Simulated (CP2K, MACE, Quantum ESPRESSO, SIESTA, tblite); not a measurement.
# Pressure against volume in random diamond-structure alloy of Si and Ge (64 atoms), CP2K double zeta, PBE

The cell holds 64 atoms: 33 Si and 31 Ge. Cell: a = 11.082 Å, b = 11.082 Å, c = 11.082 Å, α = 90.0°, β = 90.0°, γ = 90.0°. It derives from Si (diamond-structure), repeated 2×2×2. Diamond-structure Si, 2 x 2 x 2 conventional cells, 31 of 64 Si sites given to Ge at random (x = 0.484), lattice by Vegard's rule (a = 5.541 Å); minimised with a classical potential. Then the atoms were relaxed with MACE MP-0b3 medium in the fixed cell.

Calculated with CP2K 2026.2: PBE; DZVP-MOLOPT-SR, GTH-PBE potentials, 350 Ry; k-points Γ. The unchanged cell has V0 = 21.265 Å³ an atom and P0 = 3.311 GPa. It is scaled evenly, with fractional positions held.

| volume (Å³/atom) | pressure (GPa) |
| --- | --- |
| 19.990 | ? |
| 20.627 | 6.233 |
| 21.903 | 0.8092 |
| 22.541 | -1.326 |

**Question.** Fit a second-order expansion in ln V to the rows given and extrapolate to the withheld row.

**Working.**

To second order in u = ln(V/V0), P = P0 − B u + ½ B B′ u², with B the bulk modulus at V0 and B′ its pressure derivative. So v = (P − P0)/u is a line in u, with intercept −B and slope ½ B B′.

| u | v (GPa) |
| --- | --- |
| -0.0304592 | -95.9349 |
| 0.0295588 | -84.6313 |
| 0.0582689 | -79.5690 |

With n = 3: mean u = 0.0191228, mean v = -86.7117, Σ(u − ū)² = 0.0040997, Σ(u − ū)(v − v̄) = 0.75862. Slope b = 0.75862 / 0.0040997 = 185.04; intercept a = v̄ − b ū = -90.250.

So B = 90.3 GPa and B′ = 2b/B = 4.1. At the withheld volume u = -0.06188, v = a + b u = -101.7 GPa, and P = P0 + u v.

Prediction at 19.990: 9.604 GPa. The run gave 9.638 GPa, so the fit is low by 0.035 GPa (0.36 % of the value).

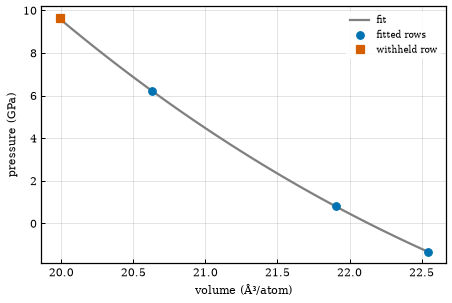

The fit, the rows that it rests on and the withheld row.

B′ = 4.1 rests on three points. Among the rows given, the largest miss of the fit is at 22.541, by 0.0059 GPa (0.054 % of the range of the table).

Limits: Static cells at zero temperature, with the cell shape held.

Measured cost of this study's runs, whether or not they are used above (Si33Ge31, 64 atoms), on shared hosts:

| program | run | level | k-mesh | basis | hardware | runs | wall time |
| --- | --- | --- | --- | --- | --- | --- | --- |
| CP2K | single point | PBE | 1×1×1 | DZVP-MOLOPT-SR-GTH | 2 threads of Arm Neoverse V1 | 5 | 55 to 60 s each |

[Hosts, paths, dates, database ids (printed as entryN), source tags and the programs' standing remarks are cut or masked in the printed files.]

[This study's Quantum ESPRESSO runs used version 7.5.]
